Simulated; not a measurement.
## Ti2CF2 MXene bilayer, AB: dipole of the cell against applied field, fitted and tested on a withheld row

System: Ti2CF2 MXene bilayer, AB, 4 F, 4 Ti and 2 C in the cell. Cell as run: a = 3.033, b = 3.033, c = 30.398 Å, angles 90.0, 90.0, 120.0°, 10 atoms. From the study “Ti2CF2 MXene bilayer (AB) in a perpendicular field”.

Method: plane-wave DFT, r2SCAN-D4, built-in PAW; response to a field along the normal, atoms held. The program's warnings: xc potential rough in thin density. There is no gap over 0.03 eV, with or without the field. The first relaxation ran with spin and lost its moment, and the later runs have none; other magnetic states were not tried.

The table, with one value held back:

| applied field (V/Å) | dipole of the cell (e·Å) |
| --- | --- |
| -0.05 | -0.0277 |
| 0 | 0.0000 |
| 0.05 | ? |
| 0.1 | 0.0553 |
| 0.2 | 0.1107 |
| 0.3 | 0.1660 |

**Question.** Fit the rows given and predict the dipole of the cell at applied field = 0.05 V/Å.

**Law.** In a weak field the induced dipole is proportional to the field, so the points should lie on a straight line whose intercept is the permanent dipole. In symbols, p = c0 + c1 F, with dipole of the cell in e·Å.

**Fit.** Least squares on 5 rows: the means are 0.11 for F and 0.06086 for the value; the sums about the means are Sxx = 0.082 and Sxy = 0.045382. So c1 = Sxy/Sxx = 0.553439 and c0 = 0.06086 − c1 × 0.11 = -1.8293e-5.

| applied field (V/Å) | computed | fit | computed − fit |
| --- | --- | --- | --- |
| -0.05 | -0.0277 | -0.02769 | -0.00001 |
| 0 | 0.0000 | -0.00002 | 0.00002 |
| 0.1 | 0.0553 | 0.05533 | -0.00003 |
| 0.2 | 0.1107 | 0.11067 | 0.00003 |
| 0.3 | 0.1660 | 0.16601 | -0.00001 |

The slope, 0.553 e Å²/V, is the response of the cell; times 14.40 eV Å it is a polarisability volume α of 7.97 Å³. Over the cell's area of 7.968 Å², 4πα/A = 12.6 Å, which in a slab model is d (1 − 1/ε).

**Prediction.** At applied field = 0.05 V/Å the law predicts 0.02765 e·Å. The computed value is 0.0277 e·Å, within one unit of its last digit of the prediction. The row lies between fitted rows, so this is an interpolation. The miss is of the size of the rounding of the printed values.

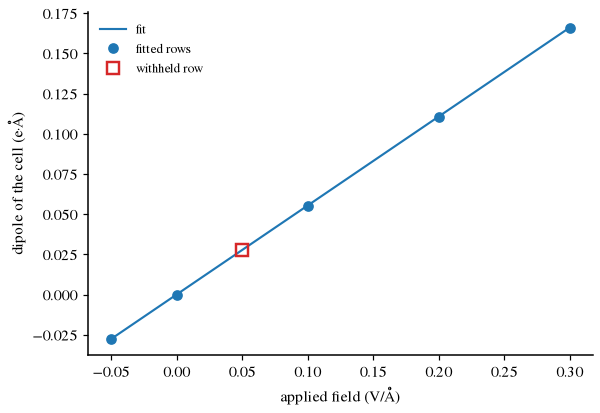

The rows, the fitted law and the withheld row.

Wall times in the study that this comes from, which may hold more runs than are used here (r2SCAN-D4, Ti2CF2, 10 atoms, k-mesh 18×18×1, cutoff 500 eV), all on 4 threads of Intel Xeon Platinum 8375C at 2.90GHz (Ice Lake), shared host:

| run | runs | wall time |
| --- | --- | --- |
| SCF, bands and DOS | 2 | 50 to 52 s each |
| SCF and bands | 4 | 29 to 32 s each |

[Hosts, paths, dates, database ids (printed as entryN), source tags and the programs' standing remarks are cut or masked in the printed files.]

[Maps of the electrostatic potential energy from the program leave out the sawtooth potential of an applied field or a dipole correction, so their vacuum need not be flat; planar profiles and work functions include it.]
